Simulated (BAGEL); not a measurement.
# One shape, several levels: singlet [BGePH5]+

Aim: a comparison of 6 runs (HF/STO-3G, HF/3-21G, B3LYP/6-31G*, B3LYP/def2-SVP, PBE0/def2-SVP, RI-MP2/def2-SVP) of singlet [BGePH5]+. 

The calculation is run with BAGEL 1.2.2.

## (1) The system as given

[BGePH5]+ has 8 atoms, charge +1, and is taken as a singlet. SMILES of the parent species: `B[P][GeH3]`. Geometry: a GFN2-xTB relaxation, a rough one for these elements and not checked as a minimum. This is one conformer, not always the lowest. That shape belongs to the parent species and isn't relaxed for this state.

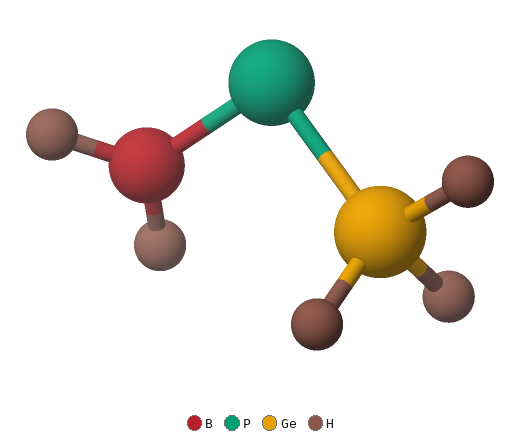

The structure, seen from a chosen angle (boron red, phosphorus teal, germanium amber, hydrogen brown).

## (2) The energy at HF/STO-3G (density fitting with qzvpp-jkfit) (run 1)

job.json

```json
{ "bagel" : [

{
  "title" : "molecule",
  "basis" : "sto-3g",
  "df_basis" : "qzvpp-jkfit",
  "angstrom" : true,
  "geometry" : [
    { "atom" : "B", "xyz" : [      -0.915820,       1.192310,      -1.031340 ] },
    { "atom" : "P", "xyz" : [       0.575860,       0.166820,      -1.331950 ] },
    { "atom" : "Ge", "xyz" : [       0.733970,      -0.877050,       0.701140 ] },
    { "atom" : "H", "xyz" : [      -1.905300,       0.707160,      -0.631920 ] },
    { "atom" : "H", "xyz" : [      -0.917620,       2.326630,      -1.321430 ] },
    { "atom" : "H", "xyz" : [       0.504120,      -0.036160,       1.929500 ] },
    { "atom" : "H", "xyz" : [       2.124610,      -1.428150,       0.840220 ] },
    { "atom" : "H", "xyz" : [      -0.199820,      -2.051580,       0.845790 ] }
  ]
},

{ "title" : "hf", "charge" : 1 },

{ "title" : "print", "file" : "orbitals.molden", "orbitals" : true }

]}
```

Started as:

```
$ BAGEL_NUM_THREADS=1 BAGEL job.json > job.out
```

Log:

```text
* using 1 threads per process

  ===============================================================
  ===============================================================

  *** Geometry ***

  { "atom" : "B", "xyz" : [     -1.730649,      2.253139,     -1.948950 ] },
  { "atom" : "P", "xyz" : [      1.088218,      0.315244,     -2.517021 ] },
  { "atom" : "Ge", "xyz" : [      1.387002,     -1.657384,      1.324963 ] },
  { "atom" : "H", "xyz" : [     -3.600495,      1.336339,     -1.194156 ] },
  { "atom" : "H", "xyz" : [     -1.734050,      4.396693,     -2.497141 ] },
  { "atom" : "H", "xyz" : [      0.952649,     -0.068332,      3.646227 ] },
  { "atom" : "H", "xyz" : [      4.014931,     -2.698812,      1.587786 ] },
  { "atom" : "H", "xyz" : [     -0.377605,     -3.876924,      1.598311 ] },

  Number of auxiliary basis functions:      559

  Since a DF basis is specified, we compute 2- and 3-index integrals:
    o Being stored without compression. Storage requirement is 0.006 GB

  Number of basis functions:       37
  Number of electrons      :       57

    * METHOD: MOLECULE                             0.22

  *** RHF ***

  === Nuclear Repulsion ===
   223.8851085292

      * DIIS with orbital gradients will be used.

  === RHF iteration (sto-3g) ===
      0      -2415.65822140          0.00921150           0.03
      1      -2415.71695123          0.00193534           0.03
      2      -2415.71955932          0.00052804           0.03
      3      -2415.71980367          0.00011930           0.03
      4      -2415.71981566          0.00003680           0.03
      5      -2415.71981739          0.00001478           0.03
      6      -2415.71981778          0.00000940           0.03
      7      -2415.71981805          0.00000329           0.03
      8      -2415.71981808          0.00000108           0.03
      9      -2415.71981808          0.00000035           0.03
     10      -2415.71981808          0.00000013           0.03
     11      -2415.71981808          0.00000005           0.03
     12      -2415.71981808          0.00000002           0.03
     13      -2415.71981808          0.00000001           0.03
    * SCF iteration converged.

    * Permanent dipole moment:
           (    0.367700,    -0.912345,     1.216481) a.u.

    * METHOD: HF                                   0.56

    * METHOD: PRINT                                0.00

  ===============================================================
```

Run time: 1.1 s. Hardware: 1 thread of Arm Neoverse V2, shared host.

## (3) A single-point energy at HF/3-21G (density fitting with qzvpp-jkfit) (run 2)

job.json: that of step 2 with these lines changed.

```diff
@@ -4,5 +4,5 @@
   "title" : "molecule",
-  "basis" : "sto-3g",
+  "basis" : "3-21g",
   "df_basis" : "qzvpp-jkfit",
-  "angstrom" : true,
+  "angstrom" : "true",
   "geometry" : [
@@ -21,3 +21,3 @@
 
-{ "title" : "print", "file" : "orbitals.molden", "orbitals" : true }
+{ "title" : "print", "file" : "orbitals.molden", "orbitals" : "true" }
```

Started as:

```
$ BAGEL_NUM_THREADS=1 BAGEL job.json > job.out
```

Log:

```text
* using 1 threads per process

  ===============================================================
  ===============================================================

  *** Geometry ***

  { "atom" : "B", "xyz" : [     -1.730649,      2.253139,     -1.948950 ] },
  { "atom" : "P", "xyz" : [      1.088218,      0.315244,     -2.517021 ] },
  { "atom" : "Ge", "xyz" : [      1.387002,     -1.657384,      1.324963 ] },
  { "atom" : "H", "xyz" : [     -3.600495,      1.336339,     -1.194156 ] },
  { "atom" : "H", "xyz" : [     -1.734050,      4.396693,     -2.497141 ] },
  { "atom" : "H", "xyz" : [      0.952649,     -0.068332,      3.646227 ] },
  { "atom" : "H", "xyz" : [      4.014931,     -2.698812,      1.587786 ] },
  { "atom" : "H", "xyz" : [     -0.377605,     -3.876924,      1.598311 ] },

  Number of auxiliary basis functions:      559

  Since a DF basis is specified, we compute 2- and 3-index integrals:
    o Being stored without compression. Storage requirement is 0.013 GB

  Number of basis functions:       54
  Number of electrons      :       57

    * METHOD: MOLECULE                             0.22

  *** RHF ***

  === Nuclear Repulsion ===
   223.8851085292

      * DIIS with orbital gradients will be used.

  === RHF iteration (3-21g) ===
      0      -2431.32397574          0.01024961           0.05
      1      -2431.38831956          0.00331326           0.05
      2      -2431.39387323          0.00110645           0.05
      3      -2431.39479857          0.00042600           0.05
      4      -2431.39494859          0.00018329           0.05
      5      -2431.39499663          0.00010036           0.05
      6      -2431.39501659          0.00006190           0.05
      7      -2431.39502780          0.00002217           0.05
      8      -2431.39502888          0.00000827           0.05
      9      -2431.39502898          0.00000361           0.05
     10      -2431.39502900          0.00000167           0.06
     11      -2431.39502900          0.00000075           0.05
     12      -2431.39502900          0.00000023           0.05
     13      -2431.39502900          0.00000007           0.05
     14      -2431.39502900          0.00000004           0.05
     15      -2431.39502900          0.00000002           0.05
     16      -2431.39502900          0.00000001           0.05
     17      -2431.39502900          0.00000001           0.05
    * SCF iteration converged.

    * Permanent dipole moment:
           (    0.606927,    -0.946584,     0.807677) a.u.

    * METHOD: HF                                   1.01

    * METHOD: PRINT                                0.01

  ===============================================================
```

Run time: 1.5 s. Hardware: 1 thread of Arm Neoverse V2, shared host; peak memory 0.098 GiB.

## (4) The energy at B3LYP/6-31G(d) (density fitting with qzvpp-jkfit, spherical functions) (run 3)

dft.json

```json
{ "bagel" : [

{
  "title" : "molecule",
  "basis" : "6-31gs.json",
  "df_basis" : "qzvpp-jkfit",
  "angstrom" : true,
  "geometry" : [
    { "atom" : "B", "xyz" : [      -0.915820,       1.192310,      -1.031340 ] },
    { "atom" : "P", "xyz" : [       0.575860,       0.166820,      -1.331950 ] },
    { "atom" : "Ge", "xyz" : [       0.733970,      -0.877050,       0.701140 ] },
    { "atom" : "H", "xyz" : [      -1.905300,       0.707160,      -0.631920 ] },
    { "atom" : "H", "xyz" : [      -0.917620,       2.326630,      -1.321430 ] },
    { "atom" : "H", "xyz" : [       0.504120,      -0.036160,       1.929500 ] },
    { "atom" : "H", "xyz" : [       2.124610,      -1.428150,       0.840220 ] },
    { "atom" : "H", "xyz" : [      -0.199820,      -2.051580,       0.845790 ] }
  ]
},

{ "title" : "ks", "xc_func" : "b3lyp", "charge" : 1 },

{ "title" : "print", "file" : "orbitals.molden", "orbitals" : true }

]}
```

The basis set 6-31G* is read from a file made from the Basis Set Exchange's data (not shown).

Started as:

```
$ BAGEL_NUM_THREADS=1 BAGEL dft.json > dft.out
```

Log:

```text
* using 1 threads per process

  ===============================================================
  ===============================================================

  *** Geometry ***

  { "atom" : "B", "xyz" : [     -1.730649,      2.253139,     -1.948950 ] },
  { "atom" : "P", "xyz" : [      1.088218,      0.315244,     -2.517021 ] },
  { "atom" : "Ge", "xyz" : [      1.387002,     -1.657384,      1.324963 ] },
  { "atom" : "H", "xyz" : [     -3.600495,      1.336339,     -1.194156 ] },
  { "atom" : "H", "xyz" : [     -1.734050,      4.396693,     -2.497141 ] },
  { "atom" : "H", "xyz" : [      0.952649,     -0.068332,      3.646227 ] },
  { "atom" : "H", "xyz" : [      4.014931,     -2.698812,      1.587786 ] },
  { "atom" : "H", "xyz" : [     -0.377605,     -3.876924,      1.598311 ] },

  Number of auxiliary basis functions:      559

  Since a DF basis is specified, we compute 2- and 3-index integrals:
    o Being stored without compression. Storage requirement is 0.024 GB

  Number of basis functions:       74
  Number of electrons      :       57

    * METHOD: MOLECULE                             0.30

  *** Kohn-Sham DFT ***

    * Removing 13657 points whose weight is below 1.00e-10
    * Grid points: 105591

  === Nuclear Repulsion ===
   223.8851085292

       - DIIS with orbital gradients will be used.

  === KS iteration (b3lyp / 6-31gs.json) ===
      0      -2363.34591381          0.09842015           0.34
      1      -2101.04669452          0.21876692           0.36
      2      -2200.64277191          0.08005730           0.33
      3      -2110.21987368          0.16182105           0.31
      4      -2176.35278898          0.16862487           0.34
      5      -2313.90731950          0.16300791           0.55
[... 24 lines of this table left out ...]
     30      -2445.58523833          0.00000002           0.29
     31      -2445.58523833          0.00000001           0.28
    * SCF iteration converged.

    * Permanent dipole moment:
           (    0.564430,    -0.819642,     0.841712) a.u.

    * METHOD: KS                                  10.14

    * METHOD: PRINT                                0.01

  ===============================================================
```

Run time: 11 s. Hardware: 1 thread of Arm Neoverse V2, shared host; peak memory 0.41 GiB.

Runs 4 to 5 aren't shown in full; the table further down has their settings and results.

## (5) A single-point energy at RI-MP2/def2-SVP (density fitting with qzvpp-jkfit) (run 6)

calc.json

```json
{ "bagel" : [

{
  "title" : "molecule",
  "basis" : "svp",
  "df_basis" : "qzvpp-jkfit",
  "angstrom" : true,
  "geometry" : [
    { "atom" : "B", "xyz" : [   -0.915820,    1.192310,   -1.031340 ] },
    { "atom" : "P", "xyz" : [    0.575860,    0.166820,   -1.331950 ] },
    { "atom" : "Ge", "xyz" : [    0.733970,   -0.877050,    0.701140 ] },
    { "atom" : "H", "xyz" : [   -1.905300,    0.707160,   -0.631920 ] },
    { "atom" : "H", "xyz" : [   -0.917620,    2.326630,   -1.321430 ] },
    { "atom" : "H", "xyz" : [    0.504120,   -0.036160,    1.929500 ] },
    { "atom" : "H", "xyz" : [    2.124610,   -1.428150,    0.840220 ] },
    { "atom" : "H", "xyz" : [   -0.199820,   -2.051580,    0.845790 ] }
  ]
},
{
  "title" : "hf",
  "charge" : 1
},
{
  "title" : "mp2",
  "charge" : 1,
  "ncore" : 15
}

]}
```

Started as:

```
$ BAGEL_NUM_THREADS=1 BAGEL calc.json > calc.out
```

Log:

```text
* using 1 threads per process

  ===============================================================
  ===============================================================

  *** Geometry ***

  { "atom" : "B", "xyz" : [     -1.730649,      2.253139,     -1.948950 ] },
  { "atom" : "P", "xyz" : [      1.088218,      0.315244,     -2.517021 ] },
  { "atom" : "Ge", "xyz" : [      1.387002,     -1.657384,      1.324963 ] },
[... 4 lines of this table left out ...]
  { "atom" : "H", "xyz" : [     -0.377605,     -3.876924,      1.598311 ] },

  Number of auxiliary basis functions:      559

  Since a DF basis is specified, we compute 2- and 3-index integrals:
    o Being stored without compression. Storage requirement is 0.035 GB

  Number of basis functions:       89
  Number of electrons      :       57

    * METHOD: MOLECULE                             0.29

  *** RHF ***

  === Nuclear Repulsion ===
   223.8851085292

      * DIIS with orbital gradients will be used.

  === RHF iteration (svp) ===
      0      -2442.81701314          0.01148588           0.09
      1      -2442.92340384          0.00468042           0.09
      2      -2442.94035604          0.00139405           0.09
[... 16 lines of this table left out ...]
     19      -2442.94379464          0.00000001           0.09
    * SCF iteration converged.

    * Permanent dipole moment:
           (    0.524522,    -0.934101,     1.025865) a.u.

    * METHOD: HF                                   1.98

  *** RHF ***

  === Nuclear Repulsion ===
   223.8851085292

      * DIIS with orbital gradients will be used.

  === RHF iteration (svp) ===
      0      -2442.94379464          0.00000000           0.09
    * SCF iteration converged.

    * Permanent dipole moment:
           (    0.524522,    -0.934101,     1.025865) a.u.

  === DF-MP2 calculation ===

    * freezing 15 orbitals
    * 3-index integral transformation done
    * assembly done

      MP2 correlation energy:   -0.4066367428      0.04

      MP2 total energy:       -2443.3504313845

    * METHOD: MP2                                  0.22

  ===============================================================
```

Wall time 2.8 s (1 thread of Arm Neoverse V2, shared host); peak memory 0.15 GiB.

## (6) All runs side by side

```
run                                                                 level  frozen core orbitals   energy (Eh)  HOMO energy (eV)  LUMO energy (eV)  HOMO–LUMO gap (eV)  wall time
  1                          HF/STO-3G (density fitting with qzvpp-jkfit)                     –  -2415.719818            -15.55             -4.97               10.58      1.1 s
  2                           HF/3-21G (density fitting with qzvpp-jkfit)                     –  -2431.395029            -16.85             -7.86                8.99      1.5 s
  3  B3LYP/6-31G* (density fitting with qzvpp-jkfit, spherical functions)                     –  -2445.585238            -13.83            -11.20                2.62       11 s
  4                     B3LYP/def2-SVP (density fitting with qzvpp-jkfit)                     –  -2445.500243            -13.88            -11.26                2.62       11 s
  5                      PBE0/def2-SVP (density fitting with qzvpp-jkfit)                     –  -2444.993036            -14.11            -11.13                2.98      9.9 s
  6                    RI-MP2/def2-SVP (density fitting with qzvpp-jkfit)                    15  -2443.350431                 –                 –                   –      2.8 s
```

## (7) Summary of results

| quantity | value |
| --- | --- |
| run 6: total energy | -2443.35043 Eh |
| run 6: correlation energy (15 core orbitals frozen) | -406.6 mEh |

Among the like runs compared (one geometry, species and surroundings), the HOMO–LUMO gap runs from 2.62 eV (B3LYP/def2-SVP) to 10.58 eV (HF/STO-3G). The two ends differ in method and basis. Totals of different functionals can't be ranked against each other. In run 1 the basis is minimal, so dipoles, gaps and forces are rough. All runs together took 37 s, the longest 11 s.
